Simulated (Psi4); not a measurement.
# Run report: C$_{2}$H$_{4}$GaN, single-point calculation

System: C$_{2}$H$_{4}$GaN, SMILES N=C=[CH][GaH2].
Method: CAM-B3LYP/cc-pVDZ, RKS (Psi4 1.11).

The geometry comes from this level: PBE0-D4/def2-TZVP.

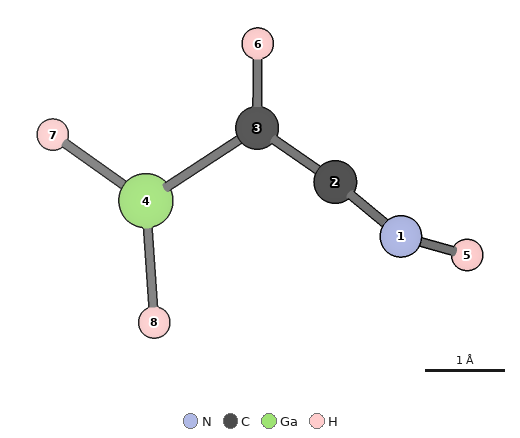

*The input geometry (ball-and-stick view, seen at a tilt; atoms are numbered from 1 in the order of the input). Sticks mark near contacts.*

Bond lengths as drawn: C–C 1.31 Å, C–Ga 1.93 Å, C–H 1.08 Å, C–N 1.21 Å, Ga–H 1.56 Å and H–N 1.01 Å.

### The input (job.py)
```python
import psi4

psi4.set_memory(1600000000)
psi4.set_num_threads(1)
psi4.set_output_file('output.dat', False)

mol = psi4.geometry("""
0 1
N      0.336900     2.061700    -0.854600
C      0.365600     1.114900    -0.096000
C      0.472300     0.025700     0.622800
Ga    -0.381300    -1.593600     0.007200
H     -0.411400     2.740600    -0.770200
H      1.040500     0.073900     1.545200
H     -0.231900    -2.886400     0.876300
H     -1.190600    -1.536800    -1.330700
symmetry c1
""")

options = {'basis': 'cc-pVDZ', 'reference': 'rks', 'puream': True, 'scf_type': 'pk', 'dft_radial_points': 99, 'dft_spherical_points': 590, 'd_convergence': 0.01, 'e_convergence': 0.01}
psi4.set_options(options)

result = psi4.energy('cam-b3lyp')
print('E =', round(result, 9))
```

Machine: 1 thread of Intel Xeon @ 2.50GHz (Skylake/Cascade Lake), 16 GiB of memory available, shared host.

Command:
```bash
python job.py
```

### Output
```
Psi4 1.11 release

   => Loading Basis Set <=

    Name: CC-PVDZ
    Role: ORBITAL
    Keyword: BASIS

         ---------------------------------------------------------
                                   SCF
                              RKS Reference
                        1 Threads,   1525 MiB Core
         ---------------------------------------------------------

  ==> Geometry <==

    Molecular point group: c1
    Full point group: C1

    Geometry (in Angstrom), charge = 0, multiplicity = 1:

       Center              X                  Y                   Z               Mass
    ------------   -----------------  -----------------  -----------------  -----------------
         N            0.447827358804     2.682678522914    -0.811106340237    14.003074004430
         C            0.476527358804     1.735878522914    -0.052506340237    12.000000000000
         C            0.583227358804     0.646678522914     0.666293659763    12.000000000000
         GA          -0.270372641196    -0.972621477086     0.050693659763    68.925573500000
         H           -0.300472641196     3.361578522914    -0.726706340237     1.007825032230
         H            1.151427358804     0.694878522914     1.588693659763     1.007825032230
         H           -0.120972641196    -2.265421477086     0.919793659763     1.007825032230
         H           -1.079672641196    -0.915821477086    -1.287206340237     1.007825032230

  Running in c1 symmetry.

  Rotational constants: A =      0.77723  B =      0.06976  C =      0.06434 [cm^-1]
  Rotational constants: A =  23300.87935  B =   2091.27783  C =   1929.00931 [MHz]
  Nuclear repulsion =  206.759086002099480

  Charge       = 0
  Multiplicity = 1
  Electrons    = 54
  Nalpha       = 27
  Nbeta        = 27

  ==> Algorithm <==

  SCF Algorithm Type is PK.
  DIIS enabled.
  MOM disabled.
  Fractional occupation disabled.
  Guess Type is SAD.
  Energy threshold   = 1.00e-02
  Density threshold  = 1.00e-02
  Integral threshold = 1.00e-12

  ==> Primary Basis <==

  Basis Set: CC-PVDZ
    Blend: CC-PVDZ
    Number of shells: 41
    Number of basis functions: 89
    Number of Cartesian functions: 94
    Spherical Harmonics?: true
    Max angular momentum: 2

  ==> DFT Potential <==

   => LibXC <=

    Version 7.1.2

   => Composite Functional: CAM-B3LYP <=

    CAM-B3LYP Hyb-GGA Exchange-Correlation Functional

    Deriv               =              1
    GGA                 =           TRUE
    Meta                =          FALSE

    Exchange Hybrid     =           TRUE
    MP2 Hybrid          =          FALSE

   => Exchange Functionals <=

    0.3500         Becke 88 [omega = 0.3300]
    0.4600   Short-range recipe for B88 functional - erf [omega = 0.3300]

   => Exact (HF) Exchange <=

    0.4600            HF,LR [omega = 0.3300]
    0.1900               HF

   => Correlation Functionals <=

    0.1900   Vosko, Wilk & Nusair (VWN5)
    0.8100   Lee, Yang & Parr

   => LibXC Density Thresholds  <==

    XC_HYB_GGA_XC_CAM_B3LYP:  1.00E-14

   => Molecular Quadrature <=

    Radial Scheme          =       TREUTLER
    Pruning Scheme         =           NONE
    Nuclear Scheme         =       TREUTLER

    Blocking Scheme        =         OCTREE
    BS radius alpha        =              1
    Pruning alpha          =              1
    Radial Points          =             99
    Spherical Points       =            590
    Total Points           =         445640
    Total Blocks           =           3168
    Max Points             =            256
    Max Functions          =             89
    Weights Tolerance      =       1.00E-15

  ==> Integral Setup <==

  Using in-core PK algorithm.
   Calculation information:
      Number of atoms:                   8
      Number of AO shells:              41
      Number of primitives:            176
      Number of atomic orbitals:        94
      Number of basis functions:        89

      Integral cutoff                 1.00e-12
      Number of threads:                 1

  Performing in-core PK
  Using 24066045 doubles for integral storage.
  We computed 354403 shell quartets total.
  Whereas there are 371091 unique shell quartets.

  Computing range-separated integrals for PK
  We computed 354403 wK shell quartets total.
  Whereas there are 371091 wK unique shell quartets.

  ==> DiskJK: Disk-Based J/K Matrices <==

    J tasked:                  Yes
    K tasked:                  Yes
    wK tasked:                 Yes
    Omega:               3.300E-01
    Memory [MiB]:              478
    Schwarz Cutoff:          1E-12

  Cached 50.0% of DFT collocation blocks in 0.486 [GiB].

  Minimum eigenvalue in the overlap matrix is 1.4264784439E-03.
  Reciprocal condition number of the overlap matrix is 3.0933184690E-04.
    Using symmetric orthogonalization.

  ==> Pre-Iterations <==

  SCF Guess: Superposition of Atomic Densities via on-the-fly atomic UHF (no occupation information).

   -------------------------
    Irrep   Nso     Nmo
   -------------------------
     A         89      89
   -------------------------
    Total      89      89
   -------------------------

  ==> Iterations <==

                        Total Energy        Delta E     RMS |[F,P]|

   @RKS iter SAD: -2053.89370277857415   -2.05389e+03   0.00000e+00
   @RKS iter   1: -2057.35609621924868   -3.46239e+00   1.27578e-02 DIIS/ADIIS
   @RKS iter   2: -2057.60262838033395   -2.46532e-01   1.44173e-02 DIIS/ADIIS
   @RKS iter   3: -2058.17639049318950   -5.73762e-01   1.03739e-03 DIIS/ADIIS
   @RKS iter   4: -2058.17818898687392   -1.79849e-03   8.04748e-04 DIIS/ADIIS
  Energy and wave function converged.

  ==> Post-Iterations <==

   Electrons on quadrature grid:
      Ntotal   =   54.0000001896 ; deviation = 1.896e-07

    Orbital Energies [Eh]
    ---------------------

    Doubly Occupied:

       1A   -372.672599     2A    -46.030363     3A    -40.787371
       4A    -40.783737     5A    -40.783684     6A    -14.418135
       7A    -10.344074     8A    -10.260736     9A     -5.594088
      10A     -3.883844    11A     -3.874122    12A     -3.873384
      13A     -1.020078    14A     -0.931238    15A     -0.925489
      16A     -0.924241    17A     -0.923256    18A     -0.921156
      19A     -0.827628    20A     -0.640805    21A     -0.550146
      22A     -0.532606    23A     -0.456689    24A     -0.437085
      25A     -0.362410    26A     -0.352192    27A     -0.301348

    Virtual:

      28A     -0.020189    29A      0.048434    30A      0.084697
      31A      0.092915    32A      0.111632    33A      0.129385
      34A      0.155046    35A      0.191583    36A      0.215207
      37A      0.260301    38A      0.281922    39A      0.328412
      40A      0.353235    41A      0.369572    42A      0.439474
      43A      0.442964    44A      0.495838    45A      0.505879
      46A      0.556209    47A      0.568439    48A      0.587202
      49A      0.628567    50A      0.664810    51A      0.680452
      52A      0.689064    53A      0.774562    54A      0.840511
      55A      0.856106    56A      0.863072    57A      0.906878
      58A      0.926381    59A      0.946617    60A      1.088616
      61A      1.112534    62A      1.136562    63A      1.218105
      64A      1.267352    65A      1.303500    66A      1.425761
      67A      1.469460    68A      1.485947    69A      1.529562
      70A      1.555043    71A      1.560188    72A      1.659479
      73A      1.682801    74A      1.720546    75A      1.832567
      76A      1.871662    77A      1.900222    78A      1.941364
      79A      1.964770    80A      1.996689    81A      2.114166
      82A      2.162256    83A      2.287933    84A      2.507168
      85A      2.513837    86A      2.787492    87A      2.850071
      88A      2.924255    89A      3.129839

    Final Occupation by Irrep:
              A
    DOCC [    27 ]
    NA   [    27 ]
    NB   [    27 ]

  @RKS Final Energy: -2058.17818898687392

   => Energetics <=

    Nuclear Repulsion Energy =            206.7590860020994796
    One-Electron Energy =               -3273.3618844821176026
    Two-Electron Energy =                1080.9252675480313428
    DFT Exchange-Correlation Energy =     -72.5006580548871540
    Empirical Dispersion Energy =           0.0000000000000000
    VV10 Nonlocal Energy =                  0.0000000000000000
    Total Energy =                      -2058.1781889868739199

Computation Completed

Properties will be evaluated at   0.000000,   0.000000,   0.000000 [a0]

Properties computed using the SCF density matrix

 Multipole Moments:

 ------------------------------------------------------------------------------------
     Multipole            Electronic (a.u.)      Nuclear  (a.u.)        Total (a.u.)
 ------------------------------------------------------------------------------------

 L = 1.  Multiply by 2.5417464519 to convert [e a0] to [Debye]
 Dipole X            :         -1.7777705            1.4401175           -0.3376529
 Dipole Y            :         -6.7508086            7.1772559            0.4264473
 Dipole Z            :          0.1587076            0.1342795            0.2929871
 Magnitude           :                                                    0.6178254

 ------------------------------------------------------------------------------------

	total time  =         51 seconds =       0.85 minutes
```

### Standard output
```
E = -2058.178188987
```

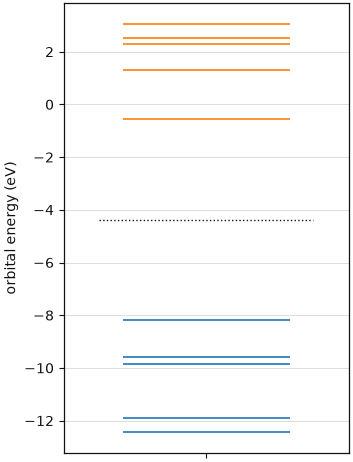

*Orbital energies near the frontier; the dotted line parts filled from empty levels, and levels within 0.02 eV of each other stand side by side.*

Highest filled −8.20 eV, lowest empty −0.55 eV, 7.65 eV apart.

### Summary

| quantity | value |
| --- | --- |
| outcome | converged |
| total energy | −2058.178189 hartree |
| basis functions | 89 |
| HOMO | −8.20 eV |
| LUMO | −0.55 eV |
| dipole moment | 1.57 D |
| wall time | 53 s |
| peak memory | 1.1 GiB |

### Notes

These settings are looser than, or depart from, a standard set-up, so the numbers are not reference values for this system.
